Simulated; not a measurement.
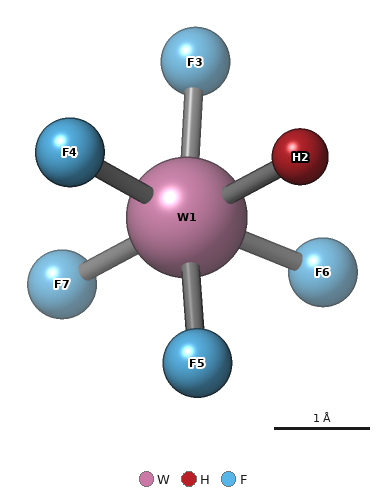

The input geometry (ball-and-stick view, seen at a tilt; atoms are numbered from 1 in the order of the input). Sticks mark near contacts.

## WHF$_{5}$: molecular dynamics (part 1 of 3)

System: WHF$_{5}$.
Method: RKS B3LYP/def2-SVP.

It belongs to a series of runs on one base structure; here: dynamics from the start. Figures and captions count atoms from 1; the log counts them from 0 in places.

### Log
```
Engine: dft, x86_64-unknown-linux-gnu
Functional definition: B3LYP
  parameter a0 = 0.2
  parameter ax = 0.72
  parameter ac = 0.81
  exchange = (1 - a0 - ax)*slater_x + ax*b88_x + a0*exact_x
  correlation = (1 - ac)*vwn_rpa_c + ac*lyp_c
1100 factors; integrals over basis functions are off by at most 1.8e-4 eV
mean field evaluation 1: about -15409.2529 eV, gradient 8.2e1 eV
mean field evaluation 2: about -15305.1679 eV, gradient 2.6e2 eV
mean field evaluation 4: about -15421.1483 eV, gradient 8.8e0 eV
mean field evaluation 8: about -15421.3646 eV, gradient 4.8e-1 eV
mean field evaluation 16: about -15421.3652 eV, gradient 5.2e-5 eV
mean field -15421.36518128 eV, -566.7247174351 hartree, gradient 5.0e-5 eV, S^2 0.000000; 0 other end points of the search recorded, 0 dependent functions left out
the calculation of the forces begins
reference -15421.36549320 eV, -566.7247288980 hartree; 30, 30 occupied and 77, 77 virtual orbitals, 1100 factors
md step     0: t =     0.00 fs  T =  2000.0 K  F+E_penalty+E_count = -15421.36518128 eV  E_kin = 1.292600 eV  conserved = -15420.07258129 eV  (31 SCF iters)
these checks for a lower state are left out or cut short: starts, cluster_reference, orbital_swaps, neighbouring_geometries, increment
1100 factors; integrals over basis functions are off by at most 1.9e-4 eV
mean field -15421.35721500 eV, -566.7244246799 hartree, gradient 2.4e-5 eV, S^2 0.000000; 0 other end points of the search recorded, 0 dependent functions left out
the calculation of the forces begins
reference -15421.35752691 eV, -566.7244361424 hartree; 30, 30 occupied and 77, 77 virtual orbitals, 1100 factors
md step     1: t =     1.00 fs  T =  1987.6 K  F+E_penalty+E_count = -15421.35721500 eV  E_kin = 1.284618 eV  conserved = -15420.07259693 eV  (32 SCF iters)
[... from here on the SCF iterations and repeated set-up lines of each step are left out, up to the last step ...]
md step     2: t =     2.00 fs  T =  1951.0 K  F+E_penalty+E_count = -15421.33351558 eV  E_kin = 1.260958 eV  conserved = -15420.07255758 eV  (33 SCF iters)
md step     3: t =     3.00 fs  T =  1891.4 K  F+E_penalty+E_count = -15421.29500402 eV  E_kin = 1.222429 eV  conserved = -15420.07257457 eV  (33 SCF iters)
md step     4: t =     4.00 fs  T =  1811.9 K  F+E_penalty+E_count = -15421.24359447 eV  E_kin = 1.171033 eV  conserved = -15420.07256172 eV  (34 SCF iters)
md step     5: t =     5.00 fs  T =  1716.8 K  F+E_penalty+E_count = -15421.18213406 eV  E_kin = 1.109575 eV  conserved = -15420.07255883 eV  (34 SCF iters)
md step     6: t =     6.00 fs  T =  1611.7 K  F+E_penalty+E_count = -15421.11424819 eV  E_kin = 1.041674 eV  conserved = -15420.07257462 eV  (34 SCF iters)
md step     7: t =     7.00 fs  T =  1503.2 K  F+E_penalty+E_count = -15421.04407111 eV  E_kin = 0.971506 eV  conserved = -15420.07256479 eV  (33 SCF iters)
md step     8: t =     8.00 fs  T =  1397.7 K  F+E_penalty+E_count = -15420.97589768 eV  E_kin = 0.903334 eV  conserved = -15420.07256339 eV  (34 SCF iters)
md step     9: t =     9.00 fs  T =  1301.5 K  F+E_penalty+E_count = -15420.91376519 eV  E_kin = 0.841188 eV  conserved = -15420.07257691 eV  (34 SCF iters)
md step    10: t =    10.00 fs  T =  1219.9 K  F+E_penalty+E_count = -15420.86100332 eV  E_kin = 0.788432 eV  conserved = -15420.07257171 eV  (34 SCF iters)
md step    11: t =    11.00 fs  T =  1156.3 K  F+E_penalty+E_count = -15420.81989926 eV  E_kin = 0.747328 eV  conserved = -15420.07257143 eV  (34 SCF iters)
md step    12: t =    12.00 fs  T =  1112.3 K  F+E_penalty+E_count = -15420.79145556 eV  E_kin = 0.718877 eV  conserved = -15420.07257877 eV  (33 SCF iters)
md step    13: t =    13.00 fs  T =  1087.3 K  F+E_penalty+E_count = -15420.77530407 eV  E_kin = 0.702727 eV  conserved = -15420.07257753 eV  (34 SCF iters)
md step    14: t =    14.00 fs  T =  1078.9 K  F+E_penalty+E_count = -15420.76987892 eV  E_kin = 0.697301 eV  conserved = -15420.07257826 eV  (34 SCF iters)
md step    15: t =    15.00 fs  T =  1083.3 K  F+E_penalty+E_count = -15420.77267752 eV  E_kin = 0.700105 eV  conserved = -15420.07257255 eV  (35 SCF iters)
md step    16: t =    16.00 fs  T =  1095.6 K  F+E_penalty+E_count = -15420.78063886 eV  E_kin = 0.708063 eV  conserved = -15420.07257629 eV  (35 SCF iters)
md step    17: t =    17.00 fs  T =  1110.9 K  F+E_penalty+E_count = -15420.79055918 eV  E_kin = 0.717981 eV  conserved = -15420.07257799 eV  (35 SCF iters)
md step    18: t =    18.00 fs  T =  1124.7 K  F+E_penalty+E_count = -15420.79944757 eV  E_kin = 0.726881 eV  conserved = -15420.07256687 eV  (33 SCF iters)
md step    19: t =    19.00 fs  T =  1132.9 K  F+E_penalty+E_count = -15420.80479411 eV  E_kin = 0.732219 eV  conserved = -15420.07257492 eV  (37 SCF iters)
md step    20: t =    20.00 fs  T =  1132.9 K  F+E_penalty+E_count = -15420.80474457 eV  E_kin = 0.732167 eV  conserved = -15420.07257782 eV  (37 SCF iters)
md step    21: t =    21.00 fs  T =  1122.7 K  F+E_penalty+E_count = -15420.79815588 eV  E_kin = 0.725592 eV  conserved = -15420.07256353 eV  (37 SCF iters)
md step    22: t =    22.00 fs  T =  1101.7 K  F+E_penalty+E_count = -15420.78457582 eV  E_kin = 0.712001 eV  conserved = -15420.07257487 eV  (37 SCF iters)
md step    23: t =    23.00 fs  T =  1070.1 K  F+E_penalty+E_count = -15420.76416705 eV  E_kin = 0.691589 eV  conserved = -15420.07257808 eV  (37 SCF iters)
md step    24: t =    24.00 fs  T =  1029.0 K  F+E_penalty+E_count = -15420.73759939 eV  E_kin = 0.665036 eV  conserved = -15420.07256305 eV  (37 SCF iters)
md step    25: t =    25.00 fs  T =   980.0 K  F+E_penalty+E_count = -15420.70593564 eV  E_kin = 0.633361 eV  conserved = -15420.07257495 eV  (37 SCF iters)
md step    26: t =    26.00 fs  T =   925.2 K  F+E_penalty+E_count = -15420.67052536 eV  E_kin = 0.597947 eV  conserved = -15420.07257808 eV  (37 SCF iters)
md step    27: t =    27.00 fs  T =   867.0 K  F+E_penalty+E_count = -15420.63291234 eV  E_kin = 0.560348 eV  conserved = -15420.07256407 eV  (37 SCF iters)
md step    28: t =    28.00 fs  T =   808.0 K  F+E_penalty+E_count = -15420.59476577 eV  E_kin = 0.522191 eV  conserved = -15420.07257526 eV  (37 SCF iters)
md step    29: t =    29.00 fs  T =   750.8 K  F+E_penalty+E_count = -15420.55781563 eV  E_kin = 0.485238 eV  conserved = -15420.07257727 eV  (37 SCF iters)
md step    30: t =    30.00 fs  T =   698.2 K  F+E_penalty+E_count = -15420.52380614 eV  E_kin = 0.451240 eV  conserved = -15420.07256649 eV  (37 SCF iters)
md step    31: t =    31.00 fs  T =   652.7 K  F+E_penalty+E_count = -15420.49444691 eV  E_kin = 0.421872 eV  conserved = -15420.07257524 eV  (37 SCF iters)
md step    32: t =    32.00 fs  T =   617.0 K  F+E_penalty+E_count = -15420.47135865 eV  E_kin = 0.398782 eV  conserved = -15420.07257700 eV  (37 SCF iters)
md step    33: t =    33.00 fs  T =   593.3 K  F+E_penalty+E_count = -15420.45600607 eV  E_kin = 0.383436 eV  conserved = -15420.07256984 eV  (37 SCF iters)
md step    34: t =    34.00 fs  T =   583.4 K  F+E_penalty+E_count = -15420.44962760 eV  E_kin = 0.377052 eV  conserved = -15420.07257521 eV  (37 SCF iters)
md step    35: t =    35.00 fs  T =   588.8 K  F+E_penalty+E_count = -15420.45313413 eV  E_kin = 0.380558 eV  conserved = -15420.07257571 eV  (36 SCF iters)
md step    36: t =    36.00 fs  T =   610.3 K  F+E_penalty+E_count = -15420.46701771 eV  E_kin = 0.394444 eV  conserved = -15420.07257322 eV  (33 SCF iters)
md step    37: t =    37.00 fs  T =   647.8 K  F+E_penalty+E_count = -15420.49127254 eV  E_kin = 0.418698 eV  conserved = -15420.07257430 eV  (37 SCF iters)
md step    38: t =    38.00 fs  T =   700.5 K  F+E_penalty+E_count = -15420.52532560 eV  E_kin = 0.452752 eV  conserved = -15420.07257374 eV  (37 SCF iters)
md step    39: t =    39.00 fs  T =   766.6 K  F+E_penalty+E_count = -15420.56802354 eV  E_kin = 0.495447 eV  conserved = -15420.07257638 eV  (35 SCF iters)
md step    40: t =    40.00 fs  T =   843.4 K  F+E_penalty+E_count = -15420.61767389 eV  E_kin = 0.545101 eV  conserved = -15420.07257310 eV  (35 SCF iters)
md step    41: t =    41.00 fs  T =   927.7 K  F+E_penalty+E_count = -15420.67212896 eV  E_kin = 0.599558 eV  conserved = -15420.07257145 eV  (35 SCF iters)
md step    42: t =    42.00 fs  T =  1015.6 K  F+E_penalty+E_count = -15420.72893096 eV  E_kin = 0.656353 eV  conserved = -15420.07257845 eV  (36 SCF iters)
md step    43: t =    43.00 fs  T =  1103.1 K  F+E_penalty+E_count = -15420.78549076 eV  E_kin = 0.712920 eV  conserved = -15420.07257098 eV  (36 SCF iters)
md step    44: t =    44.00 fs  T =  1186.3 K  F+E_penalty+E_count = -15420.83926946 eV  E_kin = 0.766701 eV  conserved = -15420.07256895 eV  (36 SCF iters)
md step    45: t =    45.00 fs  T =  1261.6 K  F+E_penalty+E_count = -15420.88795681 eV  E_kin = 0.815378 eV  conserved = -15420.07257922 eV  (36 SCF iters)
md step    46: t =    46.00 fs  T =  1326.1 K  F+E_penalty+E_count = -15420.92962267 eV  E_kin = 0.857058 eV  conserved = -15420.07256465 eV  (36 SCF iters)
md step    47: t =    47.00 fs  T =  1377.5 K  F+E_penalty+E_count = -15420.96284171 eV  E_kin = 0.890280 eV  conserved = -15420.07256193 eV  (35 SCF iters)
md step    48: t =    48.00 fs  T =  1414.4 K  F+E_penalty+E_count = -15420.98672808 eV  E_kin = 0.914158 eV  conserved = -15420.07257045 eV  (35 SCF iters)
md step    49: t =    49.00 fs  T =  1436.5 K  F+E_penalty+E_count = -15421.00099783 eV  E_kin = 0.928438 eV  conserved = -15420.07255968 eV  (34 SCF iters)
md step    50: t =    50.00 fs  T =  1444.2 K  F+E_penalty+E_count = -15421.00591790 eV  E_kin = 0.933360 eV  conserved = -15420.07255750 eV  (35 SCF iters)
md step    51: t =    51.00 fs  T =  1438.5 K  F+E_penalty+E_count = -15421.00227970 eV  E_kin = 0.929709 eV  conserved = -15420.07257076 eV  (35 SCF iters)
md step    52: t =    52.00 fs  T =  1421.6 K  F+E_penalty+E_count = -15420.99132188 eV  E_kin = 0.918761 eV  conserved = -15420.07256073 eV  (35 SCF iters)
md step    53: t =    53.00 fs  T =  1395.8 K  F+E_penalty+E_count = -15420.97464801 eV  E_kin = 0.902089 eV  conserved = -15420.07255878 eV  (35 SCF iters)
md step    54: t =    54.00 fs  T =  1364.0 K  F+E_penalty+E_count = -15420.95413063 eV  E_kin = 0.881560 eV  conserved = -15420.07257026 eV  (35 SCF iters)
md step    55: t =    55.00 fs  T =  1329.5 K  F+E_penalty+E_count = -15420.93180797 eV  E_kin = 0.859245 eV  conserved = -15420.07256269 eV  (32 SCF iters)
md step    56: t =    56.00 fs  T =  1295.4 K  F+E_penalty+E_count = -15420.90978813 eV  E_kin = 0.837227 eV  conserved = -15420.07256115 eV  (35 SCF iters)
md step    57: t =    57.00 fs  T =  1265.0 K  F+E_penalty+E_count = -15420.89014195 eV  E_kin = 0.817570 eV  conserved = -15420.07257178 eV  (35 SCF iters)
md step    58: t =    58.00 fs  T =  1241.2 K  F+E_penalty+E_count = -15420.87476931 eV  E_kin = 0.802202 eV  conserved = -15420.07256764 eV  (34 SCF iters)
md step    59: t =    59.00 fs  T =  1226.6 K  F+E_penalty+E_count = -15420.86530065 eV  E_kin = 0.792734 eV  conserved = -15420.07256645 eV  (35 SCF iters)
md step    60: t =    60.00 fs  T =  1222.9 K  F+E_penalty+E_count = -15420.86295429 eV  E_kin = 0.790381 eV  conserved = -15420.07257284 eV  (34 SCF iters)
md step    61: t =    61.00 fs  T =  1231.4 K  F+E_penalty+E_count = -15420.86839599 eV  E_kin = 0.795823 eV  conserved = -15420.07257341 eV  (35 SCF iters)
md step    62: t =    62.00 fs  T =  1251.9 K  F+E_penalty+E_count = -15420.88167366 eV  E_kin = 0.809101 eV  conserved = -15420.07257255 eV  (34 SCF iters)
md step    63: t =    63.00 fs  T =  1283.6 K  F+E_penalty+E_count = -15420.90215098 eV  E_kin = 0.829581 eV  conserved = -15420.07256996 eV  (34 SCF iters)
md step    64: t =    64.00 fs  T =  1324.4 K  F+E_penalty+E_count = -15420.92852341 eV  E_kin = 0.855949 eV  conserved = -15420.07257463 eV  (35 SCF iters)
md step    65: t =    65.00 fs  T =  1371.4 K  F+E_penalty+E_count = -15420.95892087 eV  E_kin = 0.886347 eV  conserved = -15420.07257397 eV  (36 SCF iters)
md step    66: t =    66.00 fs  T =  1421.2 K  F+E_penalty+E_count = -15420.99106520 eV  E_kin = 0.918498 eV  conserved = -15420.07256682 eV  (36 SCF iters)
md step    67: t =    67.00 fs  T =  1469.8 K  F+E_penalty+E_count = -15421.02247918 eV  E_kin = 0.949902 eV  conserved = -15420.07257734 eV  (36 SCF iters)
md step    68: t =    68.00 fs  T =  1513.4 K  F+E_penalty+E_count = -15421.05070903 eV  E_kin = 0.978132 eV  conserved = -15420.07257673 eV  (36 SCF iters)
md step    69: t =    69.00 fs  T =  1548.8 K  F+E_penalty+E_count = -15421.07354841 eV  E_kin = 1.000981 eV  conserved = -15420.07256700 eV  (36 SCF iters)
md step    70: t =    70.00 fs  T =  1573.0 K  F+E_penalty+E_count = -15421.08919996 eV  E_kin = 1.016623 eV  conserved = -15420.07257702 eV  (34 SCF iters)
md step    71: t =    71.00 fs  T =  1584.1 K  F+E_penalty+E_count = -15421.09639900 eV  E_kin = 1.023822 eV  conserved = -15420.07257662 eV  (35 SCF iters)
md step    72: t =    72.00 fs  T =  1581.2 K  F+E_penalty+E_count = -15421.09446635 eV  E_kin = 1.021904 eV  conserved = -15420.07256220 eV  (35 SCF iters)
md step    73: t =    73.00 fs  T =  1563.9 K  F+E_penalty+E_count = -15421.08333350 eV  E_kin = 1.010761 eV  conserved = -15420.07257295 eV  (36 SCF iters)
md step    74: t =    74.00 fs  T =  1533.2 K  F+E_penalty+E_count = -15421.06348068 eV  E_kin = 0.990908 eV  conserved = -15420.07257270 eV  (33 SCF iters)
md step    75: t =    75.00 fs  T =  1490.5 K  F+E_penalty+E_count = -15421.03589147 eV  E_kin = 0.963328 eV  conserved = -15420.07256365 eV  (36 SCF iters)
md step    76: t =    76.00 fs  T =  1438.0 K  F+E_penalty+E_count = -15421.00196613 eV  E_kin = 0.929394 eV  conserved = -15420.07257234 eV  (36 SCF iters)
md step    77: t =    77.00 fs  T =  1378.4 K  F+E_penalty+E_count = -15420.96342630 eV  E_kin = 0.890849 eV  conserved = -15420.07257745 eV  (36 SCF iters)
md step    78: t =    78.00 fs  T =  1314.6 K  F+E_penalty+E_count = -15420.92219050 eV  E_kin = 0.849619 eV  conserved = -15420.07257125 eV  (36 SCF iters)
md step    79: t =    79.00 fs  T =  1249.8 K  F+E_penalty+E_count = -15420.88031023 eV  E_kin = 0.807723 eV  conserved = -15420.07258712 eV  (36 SCF iters)
md step    80: t =    80.00 fs  T =  1187.1 K  F+E_penalty+E_count = -15420.83978481 eV  E_kin = 0.767198 eV  conserved = -15420.07258669 eV  (36 SCF iters)
md step    81: t =    81.00 fs  T =  1129.4 K  F+E_penalty+E_count = -15420.80250644 eV  E_kin = 0.729927 eV  conserved = -15420.07257925 eV  (36 SCF iters)
md step    82: t =    82.00 fs  T =  1079.3 K  F+E_penalty+E_count = -15420.77013086 eV  E_kin = 0.697550 eV  conserved = -15420.07258052 eV  (37 SCF iters)
md step    83: t =    83.00 fs  T =  1038.8 K  F+E_penalty+E_count = -15420.74393861 eV  E_kin = 0.671358 eV  conserved = -15420.07258018 eV  (37 SCF iters)
md step    84: t =    84.00 fs  T =  1009.1 K  F+E_penalty+E_count = -15420.72478139 eV  E_kin = 0.652193 eV  conserved = -15420.07258887 eV  (37 SCF iters)
md step    85: t =    85.00 fs  T =   990.9 K  F+E_penalty+E_count = -15420.71299992 eV  E_kin = 0.640415 eV  conserved = -15420.07258521 eV  (37 SCF iters)
md step    86: t =    86.00 fs  T =   983.8 K  F+E_penalty+E_count = -15420.70843479 eV  E_kin = 0.635850 eV  conserved = -15420.07258524 eV  (37 SCF iters)
md step    87: t =    87.00 fs  T =   986.9 K  F+E_penalty+E_count = -15420.71043109 eV  E_kin = 0.637840 eV  conserved = -15420.07259137 eV  (37 SCF iters)
md step    88: t =    88.00 fs  T =   998.5 K  F+E_penalty+E_count = -15420.71791710 eV  E_kin = 0.645334 eV  conserved = -15420.07258355 eV  (37 SCF iters)
md step    89: t =    89.00 fs  T =  1016.4 K  F+E_penalty+E_count = -15420.72949285 eV  E_kin = 0.656909 eV  conserved = -15420.07258347 eV  (37 SCF iters)
md step    90: t =    90.00 fs  T =  1038.2 K  F+E_penalty+E_count = -15420.74356250 eV  E_kin = 0.670969 eV  conserved = -15420.07259364 eV  (37 SCF iters)
md step    91: t =    91.00 fs  T =  1061.3 K  F+E_penalty+E_count = -15420.75847227 eV  E_kin = 0.685890 eV  conserved = -15420.07258184 eV  (37 SCF iters)
md step    92: t =    92.00 fs  T =  1083.2 K  F+E_penalty+E_count = -15420.77263653 eV  E_kin = 0.700057 eV  conserved = -15420.07257920 eV  (37 SCF iters)
md step    93: t =    93.00 fs  T =  1101.8 K  F+E_penalty+E_count = -15420.78467807 eV  E_kin = 0.712086 eV  conserved = -15420.07259206 eV  (34 SCF iters)
md step    94: t =    94.00 fs  T =  1115.5 K  F+E_penalty+E_count = -15420.79351623 eV  E_kin = 0.720938 eV  conserved = -15420.07257819 eV  (37 SCF iters)
md step    95: t =    95.00 fs  T =  1123.1 K  F+E_penalty+E_count = -15420.79845005 eV  E_kin = 0.725871 eV  conserved = -15420.07257873 eV  (37 SCF iters)
md step    96: t =    96.00 fs  T =  1124.3 K  F+E_penalty+E_count = -15420.79920195 eV  E_kin = 0.726609 eV  conserved = -15420.07259325 eV  (37 SCF iters)
md step    97: t =    97.00 fs  T =  1119.2 K  F+E_penalty+E_count = -15420.79592049 eV  E_kin = 0.723342 eV  conserved = -15420.07257892 eV  (37 SCF iters)
md step    98: t =    98.00 fs  T =  1108.7 K  F+E_penalty+E_count = -15420.78914919 eV  E_kin = 0.716569 eV  conserved = -15420.07257997 eV  (37 SCF iters)
md step    99: t =    99.00 fs  T =  1094.2 K  F+E_penalty+E_count = -15420.77975954 eV  E_kin = 0.707166 eV  conserved = -15420.07259362 eV  (36 SCF iters)
md step   100: t =   100.00 fs  T =  1077.3 K  F+E_penalty+E_count = -15420.76885247 eV  E_kin = 0.696272 eV  conserved = -15420.07258043 eV  (36 SCF iters)
md step   101: t =   101.00 fs  T =  1060.0 K  F+E_penalty+E_count = -15420.75765041 eV  E_kin = 0.685069 eV  conserved = -15420.07258167 eV  (36 SCF iters)
md step   102: t =   102.00 fs  T =  1044.1 K  F+E_penalty+E_count = -15420.74738516 eV  E_kin = 0.674792 eV  conserved = -15420.07259287 eV  (35 SCF iters)
md step   103: t =   103.00 fs  T =  1031.4 K  F+E_penalty+E_count = -15420.73920418 eV  E_kin = 0.666621 eV  conserved = -15420.07258290 eV  (36 SCF iters)
md step   104: t =   104.00 fs  T =  1023.6 K  F+E_penalty+E_count = -15420.73412494 eV  E_kin = 0.661541 eV  conserved = -15420.07258436 eV  (35 SCF iters)
md step   105: t =   105.00 fs  T =  1021.9 K  F+E_penalty+E_count = -15420.73301879 eV  E_kin = 0.660427 eV  conserved = -15420.07259135 eV  (34 SCF iters)
md step   106: t =   106.00 fs  T =  1027.5 K  F+E_penalty+E_count = -15420.73662793 eV  E_kin = 0.664042 eV  conserved = -15420.07258592 eV  (34 SCF iters)
md step   107: t =   107.00 fs  T =  1041.3 K  F+E_penalty+E_count = -15420.74560171 eV  E_kin = 0.673015 eV  conserved = -15420.07258681 eV  (34 SCF iters)
md step   108: t =   108.00 fs  T =  1064.4 K  F+E_penalty+E_count = -15420.76049463 eV  E_kin = 0.687906 eV  conserved = -15420.07258860 eV  (33 SCF iters)
md step   109: t =   109.00 fs  T =  1097.2 K  F+E_penalty+E_count = -15420.78171037 eV  E_kin = 0.709122 eV  conserved = -15420.07258886 eV  (33 SCF iters)
md step   110: t =   110.00 fs  T =  1140.0 K  F+E_penalty+E_count = -15420.80940332 eV  E_kin = 0.736814 eV  conserved = -15420.07258949 eV  (33 SCF iters)
md step   111: t =   111.00 fs  T =  1192.5 K  F+E_penalty+E_count = -15420.84332484 eV  E_kin = 0.770735 eV  conserved = -15420.07258973 eV  (33 SCF iters)
md step   112: t =   112.00 fs  T =  1253.4 K  F+E_penalty+E_count = -15420.88265347 eV  E_kin = 0.810058 eV  conserved = -15420.07259539 eV  (33 SCF iters)
md step   113: t =   113.00 fs  T =  1320.4 K  F+E_penalty+E_count = -15420.92595020 eV  E_kin = 0.853349 eV  conserved = -15420.07260154 eV  (33 SCF iters)
```

Run time: the B3LYP/def2-SVP dynamics run behind this (7 atoms in its input) took 6.3 min of wall time on 4 threads of Intel Xeon 6975P-C (Granite Rapids), with a peak memory of 0.27 GiB. The command was `dft run input.yaml --threads 4 --pin off --max-ram 5120MiB --backend cpu --events-out ev --progress --plain --runs-dir out`. The host was shared with other jobs. The program was a development build.
